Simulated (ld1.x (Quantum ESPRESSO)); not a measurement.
# Osmium: generating and testing a PAW potential

Task: generate the file, and judge it by its errors in other configurations, its logarithmic derivatives, its ghosts and its cutoff.

Method: ld1.x (Quantum ESPRESSO) 7.5, PBE, scalar-relativistic.

## (1) The atom and the settings

Typed settings, in words:

* element: osmium (Os, Z = 76)
* type: PAW
* frozen core: [Kr] 4d10
* valence charge: 30
* reference configuration: 4f14 5s2 5p6 5d6 6s2 6p0
* partial waves: 5s (bound): rcut 1.45, rcutus 1.70 bohr; 6s (bound): rcut 1.45, rcutus 1.70 bohr; 5p (bound): rcut 1.70, rcutus 1.90 bohr; 6p (bound, empty): rcut 1.70, rcutus 1.90 bohr; 5d (bound): rcut 2.15, rcutus 2.56 bohr; 5d channel at 2.2 Ry: rcut 2.15, rcutus 2.56 bohr; 4f (bound): rcut 0.80, rcutus 1.05 bohr; 4f channel at -2.45 Ry: rcut 0.80, rcutus 1.05 bohr
* local potential: all-electron potential smoothed inside 1.05 bohr (lloc = -1)
* core correction: not asked for
* augmentation charge: BESSEL, radius 0.90 bohr

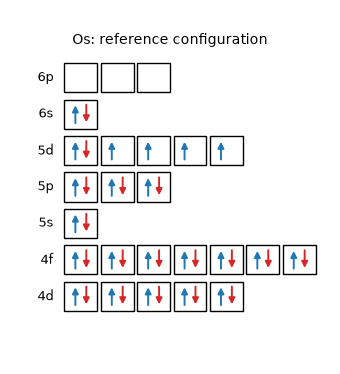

The outer shells as boxes. The arrows follow Hund's rule for the drawing; the calculation itself is spin-unpolarised.

An earlier all-electron run gives the scale for the radii.

All-electron outer shells of the reference configuration (PBE, scalar-relativistic, ld1.x):

| shell | level (eV) | outermost node (bohr) | outermost maximum (bohr) |
| --- | --- | --- | --- |
| 4p | -471.68 | 0.23 | 0.42 |
| 4d | -272.86 | 0.21 | 0.44 |
| 5s | -91.55 | 0.51 | 0.91 |
| 4f | -51.98 | – | 0.40 |
| 5p | -50.84 | 0.55 | 1.03 |
| 5d | -6.25 | 0.60 | 1.36 |
| 6s | -6.15 | 1.20 | 2.48 |
| 6p | -1.27 | 1.44 | 3.56 |

## (2) The generation run

Os.in reads:

```
 &input
   title='Os', zed=76., rel=1, dft='PBE', iswitch=3,
   config='[Xe] 4f14 5d6 6s2 6p0',
   nld=4, rlderiv=2.80, eminld=-9.0, emaxld=5.0, deld=0.04
 /
 &inputp
   pseudotype=3, lpaw=.true., tm=.true., lloc=-1, rcloc=1.05,
   nlcc=.false.,
   which_augfun='BESSEL', rmatch_augfun=0.90,
   file_pseudopw='Os.UPF', file_wfcaegen='ae.wfc', file_wfcncgen='nc.wfc', file_beta='beta', file_chi='chi', file_wfcusgen='us.wfc'
 /
8
5S  1  0   2.00   0.00  1.45  1.70  0.0
6S  2  0   2.00   0.00  1.45  1.70  0.0
5P  2  1   6.00   0.00  1.70  1.90  0.0
6P  3  1   0.00   0.00  1.70  1.90  0.0
5D  3  2   6.00   0.00  2.15  2.56  0.0
5D  3  2   0.00   2.20  2.15  2.56  0.0
4F  4  3  14.00   0.00  0.80  1.05  0.0
4F  4  3   0.00  -2.45  0.80  1.05  0.0
 &test
   configts(1)='4f14 5s2 5p6 5d6 6s2 6p0'
 /
```

Started as:

```console
$ ld1.x < Os.in > Os.out
```

Output in Os.out (without the banner and most projector matrices):

```text
     Program LD1 v.7.5
     --------------------------- All-electron run ----------------------------

     Os
     scalar relativistic calculation

     atomic number is 76.00
     dft =PBE   lsd =0 sic =0 latt =0  beta=0.20 tr2=1.0E-14
     Exchange-correlation= PBE
                           (   1   4   3   4   0   0   0)
     mesh =1275 r(mesh) =  98.91557 a.u. xmin = -7.00 dx = 0.01250
     1 Ry =  13.60569312 eV, c = 137.03599908

     n l     nl                  e(Ry)          e(Ha)          e(eV)
     1 0     1S 1( 2.00)     -5430.1462     -2715.0731    -73880.9027
     2 0     2S 1( 2.00)      -945.6987      -472.8494    -12866.8869
     2 1     2P 1( 6.00)      -823.3600      -411.6800    -11202.3830
     3 0     3S 1( 2.00)      -220.0785      -110.0393     -2994.3208
     3 1     3P 1( 6.00)      -184.1637       -92.0819     -2505.6750
     4 0     4S 1( 2.00)       -46.4449       -23.2225      -631.9155
     4 1     4P 1( 6.00)       -34.6678       -17.3339      -471.6795
     3 2     3D 1(10.00)      -144.0773       -72.0387     -1960.2717
     5 0     5S 1( 2.00)        -6.7289        -3.3645       -91.5514
     5 1     5P 1( 6.00)        -3.7366        -1.8683       -50.8392
     4 2     4D 1(10.00)       -20.0549       -10.0275      -272.8609
     4 3     4F 1(14.00)        -3.8204        -1.9102       -51.9789
     5 2     5D 1( 6.00)        -0.4597        -0.2299        -6.2549
     6 0     6S 1( 2.00)        -0.4518        -0.2259        -6.1465
     6 1     6P 1( 0.00)        -0.0933        -0.0466        -1.2693

     final scf error:  2.4E-15 reached in  25 iterations

     Etot =  -34507.716204 Ry,  -17253.858102 Ha, -469501.397054 eV

     Ekin =   38256.971299 Ry,   19128.485650 Ha,  520512.611316 eV
     Encl =  -85532.524044 Ry,  -42766.262022 Ha,-1163729.274172 eV
     Eh   =   13444.156886 Ry,    6722.078443 Ha,  182917.072883 eV
     Exc  =    -676.320346 Ry,    -338.160173 Ha,   -9201.807080 eV

     normalization and overlap integrals

     s(1S/1S) =  1.000000  <r> =   0.0177  <r2> =    0.0004  r(max) =   0.0110
     s(2S/2S) =  1.000000  <r> =   0.0749  <r2> =    0.0066  r(max) =   0.0636
     s(2P/2P) =  1.000000  <r> =   0.0673  <r2> =    0.0055  r(max) =   0.0520
     s(3S/3S) =  1.000000  <r> =   0.1939  <r2> =    0.0430  r(max) =   0.1794
     s(3P/3P) =  1.000000  <r> =   0.1945  <r2> =    0.0439  r(max) =   0.1772
     s(4S/4S) =  1.000000  <r> =   0.4318  <r2> =    0.2104  r(max) =   0.4042
     s(4P/4P) =  1.000000  <r> =   0.4594  <r2> =    0.2400  r(max) =   0.4250
     s(3D/3D) =  1.000000  <r> =   0.1762  <r2> =    0.0364  r(max) =   0.1450
     s(5S/5S) =  1.000000  <r> =   1.0059  <r2> =    1.1360  r(max) =   0.9110
     s(5P/5P) =  1.000000  <r> =   1.1696  <r2> =    1.5498  r(max) =   1.0323
     s(4D/4D) =  1.000000  <r> =   0.4890  <r2> =    0.2767  r(max) =   0.4357
     s(4F/4F) =  1.000000  <r> =   0.5565  <r2> =    0.3822  r(max) =   0.4042
     s(5D/5D) =  1.000000  <r> =   1.8168  <r2> =    3.9997  r(max) =   1.3590
     s(6S/6S) =  1.000000  <r> =   2.9803  <r2> =   10.1824  r(max) =   2.4763
     s(6P/6P) =  1.000000  <r> =   4.6965  <r2> =   26.2011  r(max) =   3.5582

     ------------------------ End of All-electron run ------------------------

     --------------------- Generating PAW atomic setup --------------------

      Generating local potential from pseudized AE potential:
      Matching radius rcloc =   1.0500

      Local pseudo, rcloc= 1.045 Estimated cut-off energy=    22.81 Ry

      Computing core charge for PAW:

       r > 0.29 : true rho core
       r < 0.29 : rho core = a sin(br)/r    a= 184.92  b=   7.32

      Integrated core pseudo-charge :  24.31
      Wfc-us  5S rcutus= 1.681  Estimated cut-off energy=    19.87 Ry
      Wfc-us  6S rcutus= 1.681  Estimated cut-off energy=    40.12 Ry
      Wfc-us  5P rcutus= 1.905  Estimated cut-off energy=    23.79 Ry
      Wfc-us  6P rcutus= 1.905  Estimated cut-off energy=    44.06 Ry
      Wfc-us  5D rcutus= 2.571  Estimated cut-off energy=    17.84 Ry
      Wfc-us  5D rcutus= 2.571  Estimated cut-off energy=    15.80 Ry
      Wfc-us  4F rcutus= 1.045  Estimated cut-off energy=   148.51 Ry
      Wfc-us  4F rcutus= 1.045  Estimated cut-off energy=   201.54 Ry

     Required augmentation: BESSEL   radius:    0.900000
     Suggested rho cutoff for augmentation: 186.29 Ry

     Estimated PAW energy =-1482.712946 Ryd

     The PAW screened D coefficients
    24.33852    13.86846     0.00000     0.00000     0.00000     0.00000
     0.00000     0.00000
    13.86846     7.50159     0.00000     0.00000     0.00000     0.00000
     0.00000     0.00000
     0.00000     0.00000     2.82654     2.77365     0.00000     0.00000
     0.00000     0.00000
     0.00000     0.00000     2.77365     1.50838     0.00000     0.00000
     0.00000     0.00000
     0.00000     0.00000     0.00000     0.00000    -0.15201     0.05500
     0.00000     0.00000
     0.00000     0.00000     0.00000     0.00000     0.05500     0.39249
     0.00000     0.00000
     0.00000     0.00000     0.00000     0.00000     0.00000     0.00000
    -6.28492    -3.26133
     0.00000     0.00000     0.00000     0.00000     0.00000     0.00000
    -3.26133    -1.79733

     The PAW descreened D coefficients (US)
    -0.52099    -3.43986     0.00000     0.00000     0.00000     0.00000
     0.00000     0.00000
    -3.43986    -2.46169     0.00000     0.00000     0.00000     0.00000
     0.00000     0.00000
     0.00000     0.00000    10.75122    -5.06939     0.00000     0.00000
     0.00000     0.00000
     0.00000     0.00000    -5.06939    -4.03860     0.00000     0.00000
     0.00000     0.00000
     0.00000     0.00000     0.00000     0.00000    21.86965    16.58837
     0.00000     0.00000
     0.00000     0.00000     0.00000     0.00000    16.58837     8.50723
     0.00000     0.00000
     0.00000     0.00000     0.00000     0.00000     0.00000     0.00000
    22.65097    11.82145
     0.00000     0.00000     0.00000     0.00000     0.00000     0.00000
    11.82145     6.12129

     ------------------- End of pseudopotential generation -------------------

     [... the all-electron block is printed once more ...]


     Computing logarithmic derivative in   2.78859
     Computing logarithmic derivative in   2.78859
     Computing the partial wave expansion
     R is outside the sphere for l=    0 j= 0.00
     R is outside the sphere for l=    0 j= 0.00
     R is outside the sphere for l=    1 j= 0.00
     R is outside the sphere for l=    1 j= 0.00
     R is outside the sphere for l=    2 j= 0.00
     R is outside the sphere for l=    2 j= 0.00
     R is outside the sphere for l=    3 j= 0.00
     R is outside the sphere for l=    3 j= 0.00

     ---------------------- Testing the pseudopotential ----------------------

     Os
     scalar relativistic calculation

     atomic number is 76.00   valence charge is 30.00
     dft = SLA  PW   PBX  PBC   lsd =0 sic =0 latt =0  beta=0.20 tr2=1.0E-14
     mesh =1275 r(mesh) =  98.91557 xmin = -7.00 dx = 0.01250

     n l     nl             e AE (Ry)        e PS (Ry)    De AE-PS (Ry)
     4 3     4F   1(14.00)       -3.82038       -3.81990       -0.00048
     1 0     5S   1( 2.00)       -6.72891       -6.72880       -0.00010
     2 1     5P   1( 6.00)       -3.73661       -3.73649       -0.00012
     3 2     5D   1( 6.00)       -0.45972       -0.45969       -0.00004
     2 0     6S   1( 2.00)       -0.45176       -0.45176        0.00000
     3 1     6P   1( 0.00)       -0.09329       -0.09331        0.00002

     eps = 3.7E-15  iter = 14

     Etot =  -34507.716204 Ry,  -17253.858102 Ha, -469501.397054 eV
     Etotps = -1482.713067 Ry,    -741.356534 Ha,  -20173.338983 eV

     Ekin =    1500.667363 Ry,     750.333681 Ha,   20417.619620 eV
     Encl =   -3133.055616 Ry,   -1566.527808 Ha,  -42627.393252 eV
     Ehrt =     825.996701 Ry,     412.998351 Ha,   11238.257640 eV
     Ecxc =    -676.321515 Ry,    -338.160758 Ha,   -9201.822992 eV

     ---------------------- End of pseudopotential test ----------------------
```

Run time: 2.5 s. Hardware: 1 thread, shared host. This counts the later configuration tests of the new file too.

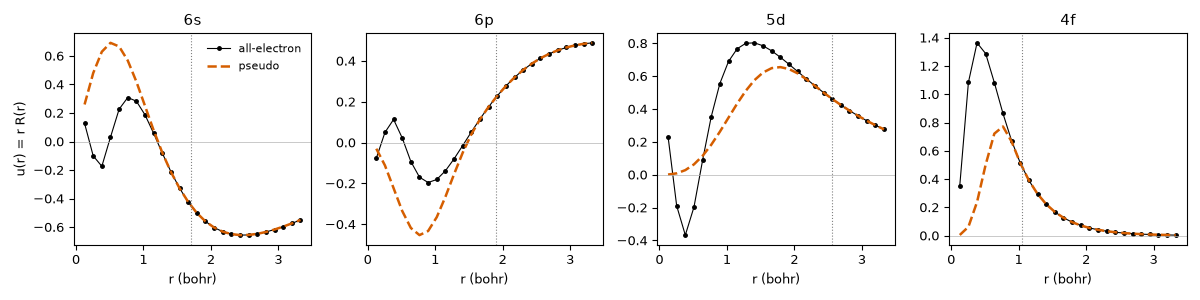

Bound waves of the atom and their pseudo partners (6s, 6p, 5d, 4f), with the matching radii dotted. The curves join 26 sampled radii, too few to resolve the innermost nodes.

## (3) Transferability test

Os.test.in reads:

```
 &input
   title='Os', zed=76., rel=1, dft='PBE', iswitch=2,
   config='[Xe] 4f14 5d6 6s2 6p0'
 /
 &test
   file_pseudo='Os.UPF', nconf=8,
   configts(1)='4f14 5s2 5p6 5d6 6s2 6p0',
   configts(2)='4f14 5s2 5p6 5d6 6s1 6p0',
   configts(3)='4f14 5s2 5p6 5d6 6s0 6p0',
   configts(4)='4f14 5s2 5p6 5d5 6s0 6p0',
   configts(5)='4f14 5s2 5p6 5d7 6s1 6p0',
   configts(6)='4f14 5s2 5p6 5d6 6s1.5 6p0',
   configts(7)='4f13 5s2 5p6 5d7 6s2 6p0',
   configts(8)='4f13 5s2 5p6 5d6 6s2 6p0'
 /
```

Started as:

```console
$ ld1.x < Os.test.in > Os.test.out
```

Os.test.out, the pseudopotential blocks, each with the warnings that came before it:

```text
     ---------------------- Testing the pseudopotential ----------------------

     Os
     scalar relativistic calculation

     atomic number is 76.00   valence charge is 30.00
     dft =SLA  PW   PBX  PBC   lsd =0 sic =0 latt =0  beta=0.20 tr2=1.0E-14
     mesh =1275 r(mesh) =  98.91557 xmin = -7.00 dx = 0.01250

     n l     nl             e AE (Ry)        e PS (Ry)    De AE-PS (Ry)
     4 3     4F   1(14.00)       -3.82038       -3.81990       -0.00047
     1 0     5S   1( 2.00)       -6.72891       -6.72880       -0.00010
     2 1     5P   1( 6.00)       -3.73661       -3.73649       -0.00012
     3 2     5D   1( 6.00)       -0.45972       -0.45969       -0.00004
     2 0     6S   1( 2.00)       -0.45176       -0.45176        0.00000
     3 1     6P   1( 0.00)       -0.09329       -0.09331        0.00002

     eps = 3.6E-15  iter = 14

     Etot =  -34507.716204 Ry,  -17253.858102 Ha, -469501.397053 eV
     Etotps = -1482.713068 Ry,    -741.356534 Ha,  -20173.338996 eV

     Ekin =    1500.667363 Ry,     750.333681 Ha,   20417.619620 eV
     Encl =   -3133.055617 Ry,   -1566.527809 Ha,  -42627.393263 eV
     Ehrt =     825.996701 Ry,     412.998351 Ha,   11238.257638 eV
     Ecxc =    -676.321515 Ry,    -338.160758 Ha,   -9201.822992 eV

     ---------------------- End of pseudopotential test ----------------------

     Warning: n=4, l=3 expected 0 nodes, found 1
     ---------------------- Testing the pseudopotential ----------------------

     Os
     [...]
     n l     nl             e AE (Ry)        e PS (Ry)    De AE-PS (Ry)
     4 3     4F   1(14.00)       -4.41068       -4.42283        0.01216  !
     1 0     5S   1( 2.00)       -7.32049       -7.32008       -0.00041
     2 1     5P   1( 6.00)       -4.33036       -4.33148        0.00112
     3 2     5D   1( 6.00)       -1.03916       -1.03835       -0.00081
     2 0     6S   1( 1.00)       -0.96585       -0.96596        0.00011
     3 1     6P   1( 0.00)       -0.52175       -0.52119       -0.00056

     eps = 9.9E-15  iter = 26

     Etot =  -34507.012330 Ry,  -17253.506165 Ha, -469491.820349 eV
     Etotps = -1482.008855 Ry,    -741.004427 Ha,  -20163.757686 eV
     dEtot_ae =       0.703875 Ry
     dEtot_ps =       0.704213 Ry,   Delta E=      -0.000339 Ry

     [...]
     ---------------------- End of pseudopotential test ----------------------

     ---------------------- Testing the pseudopotential ----------------------

     Os
     [...]
     n l     nl             e AE (Ry)        e PS (Ry)    De AE-PS (Ry)
     4 3     4F   1(14.00)       -5.08019       -5.11052        0.03033  !
     1 0     5S   1( 2.00)       -7.98976       -7.98777       -0.00199
     2 1     5P   1( 6.00)       -5.00008       -5.00254        0.00246
     3 2     5D   1( 6.00)       -1.68483       -1.68263       -0.00220
     2 0     6S   1( 0.00)       -1.52855       -1.52824       -0.00031
     3 1     6P   1( 0.00)       -1.01023       -1.00811       -0.00212

     eps = 6.7E-15  iter = 33

     Etot =  -34505.769134 Ry,  -17252.884567 Ha, -469474.905810 eV
     Etotps = -1480.765300 Ry,    -740.382650 Ha,  -20146.838255 eV
     dEtot_ae =       1.947070 Ry
     dEtot_ps =       1.947769 Ry,   Delta E=      -0.000698 Ry

     [...]
     ---------------------- End of pseudopotential test ----------------------

     ---------------------- Testing the pseudopotential ----------------------

     Os
     [...]
     n l     nl             e AE (Ry)        e PS (Ry)    De AE-PS (Ry)
     4 3     4F   1(14.00)       -6.08946       -6.07989       -0.00956  !
     1 0     5S   1( 2.00)       -8.98368       -8.97676       -0.00693  !
     2 1     5P   1( 6.00)       -5.97399       -5.96876       -0.00522  !
     3 2     5D   1( 5.00)       -2.57129       -2.57156        0.00026
     2 0     6S   1( 0.00)       -2.23706       -2.23613       -0.00094
     3 1     6P   1( 0.00)       -1.62213       -1.62615        0.00402

     eps = 2.0E-15  iter = 59

     Etot =  -34503.648948 Ry,  -17251.824474 Ha, -469446.059215 eV
     Etotps = -1478.646076 Ry,    -739.323038 Ha,  -20118.004748 eV
     dEtot_ae =       4.067256 Ry
     dEtot_ps =       4.066992 Ry,   Delta E=       0.000264 Ry

     [...]
     ---------------------- End of pseudopotential test ----------------------

     ---------------------- Testing the pseudopotential ----------------------

     Os
     [...]
     n l     nl             e AE (Ry)        e PS (Ry)    De AE-PS (Ry)
     4 3     4F   1(14.00)       -3.64126       -3.67226        0.03100  !
     1 0     5S   1( 2.00)       -6.55523       -6.55830        0.00306
     2 1     5P   1( 6.00)       -3.57437       -3.58007        0.00570  !
     3 2     5D   1( 7.00)       -0.34575       -0.34552       -0.00023
     2 0     6S   1( 1.00)       -0.39912       -0.40004        0.00092
     3 1     6P   1( 0.00)       -0.07264       -0.07241       -0.00022

     eps = 2.1E-15  iter = 31

     Etot =  -34507.692899 Ry,  -17253.846450 Ha, -469501.079967 eV
     Etotps = -1482.688792 Ry,    -741.344396 Ha,  -20173.008707 eV
     dEtot_ae =       0.023305 Ry
     dEtot_ps =       0.024276 Ry,   Delta E=      -0.000970 Ry

     [...]
     ---------------------- End of pseudopotential test ----------------------

     ---------------------- Testing the pseudopotential ----------------------

     Os
     [...]
     n l     nl             e AE (Ry)        e PS (Ry)    De AE-PS (Ry)
     4 3     4F   1(14.00)       -4.10460       -4.11001        0.00541  !
     1 0     5S   1( 2.00)       -7.01393       -7.01382       -0.00011
     2 1     5P   1( 6.00)       -4.02287       -4.02338        0.00051
     3 2     5D   1( 6.00)       -0.74007       -0.73971       -0.00036
     2 0     6S   1( 1.50)       -0.70182       -0.70191        0.00009
     3 1     6P   1( 0.00)       -0.29791       -0.29773       -0.00018

     eps = 9.8E-15  iter = 29

     Etot =  -34507.428566 Ry,  -17253.714283 Ha, -469497.483529 eV
     Etotps = -1482.425286 Ry,    -741.212643 Ha,  -20169.423520 eV
     dEtot_ae =       0.287639 Ry
     dEtot_ps =       0.287782 Ry,   Delta E=      -0.000143 Ry

     [...]
     ---------------------- End of pseudopotential test ----------------------
```

2 tests gave no usable energy difference (4f13 5s2 5p6 5d7 6s2 6p0; 4f13 5s2 5p6 5d6 6s2 6p0); the test run stopped with "negative rho".

The tests as a table, with energies relative to 4f14 5s2 5p6 5d6 6s2 6p0. A star marks tests that logged a warning.

| valence configuration | charge | ΔE all-electron (eV) | error AE − PS (meV) |
| --- | --- | --- | --- |
| 4f14 5s2 5p6 5d6 6s1 6p0 * | +1 | 9.577 | -4.6 |
| 4f14 5s2 5p6 5d6 6s0 6p0 | +2 | 26.491 | -9.5 |
| 4f14 5s2 5p6 5d5 6s0 6p0 | +3 | 55.338 | +3.6 |
| 4f14 5s2 5p6 5d7 6s1 6p0 | 0 | 0.317 | -13 |
| 4f14 5s2 5p6 5d6 6s1.5 6p0 | +0.5 | 3.914 | -1.9 |

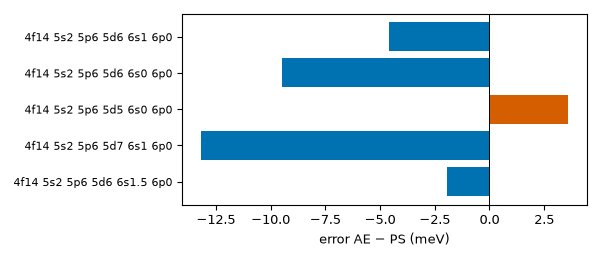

Error of the potential in each test configuration.

## (4) Scattering by logarithmic derivatives

Taken from the files of the generation run. The phase is arctan(r·u′/u) with u = r·R, unwrapped, with energies in Ry. A pole is an energy at which the radial function vanishes at the test radius. The pseudo phase is shifted by a multiple of π to meet the all-electron one at the reference energy. Levels narrower than the energy grid can be missing from the poles. n/a: a narrow level or a reset projector energy made the automatic matching unsafe. Left out: p, where the overlap operator is not positive , so their phases aren't trusted. The last column is the largest difference on the grid between −1 and +1 Ry.

| channel | radius (bohr) | reference (Ry) | poles AE | poles PS | window around the reference with phases within 0.05 rad (Ry) | largest difference near zero (rad) |
| --- | --- | --- | --- | --- | --- | --- |
| s | 2.79 | -0.45 | 1.31 | 1.31 | n/a | n/a |
| d | 2.79 | -0.46 | -0.11 | -0.11, 4.96 | the whole range | 0.003 |
| f | 2.79 | -3.82 | 3.31 | 3.32 | the whole range | 0.000 |

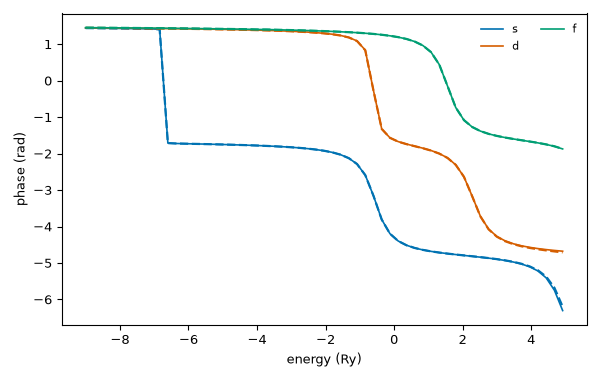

All-electron (solid) and pseudo (dashed) phases against energy.

## (5) Cutoff and ghost test in a Bessel basis

This step uses the generator's waves and projectors in a separate script. Basis: spherical Bessel functions vanishing at 20 bohr, q² up to the cutoff; potential fixed at the reference.

No cutoffs are read. The overlap operator is not positive in p (lowest eigenvalue -0.243), so the test is not defined there. Ghost test: ghost state, bound below the all-electron valence or empty levels of the same l: s at -127.5 eV (p not tested).

## (6) What came out

| quantity | value |
| --- | --- |
| cutoffs | not determined |
| bound ghosts | s at -127.46 eV |
| largest test error (AE − PS) | -13 meV, for 4f14 5s2 5p6 5d7 6s1 6p0 (2 tests unsolved) |
| largest phase difference near zero energy, channels read | 0.003 rad |
| lowest eigenvalue of the overlap (Bessel basis) | -0.243 (p) |

In words: It has a bound ghost (s), a state that the atom doesn't have, and that rules the file out. The overlap operator is not positive definite in p, so a plane-wave run would break down once the basis is large enough. By total energies transferability is good where solved: the largest error is 13 meV on 0.3 eV, for 4f14 5s2 5p6 5d7 6s1 6p0. Atomic tests can pass in spite of a ghost, since they solve only for the levels asked. The test run broke off, so later configurations gave nothing; the verdict rests on few tests. No cutoffs are read. Near zero energy the phases of the channels with partial waves that could be evaluated agree within 0.003 rad. All of this concerns the isolated atom, not yet a solid.
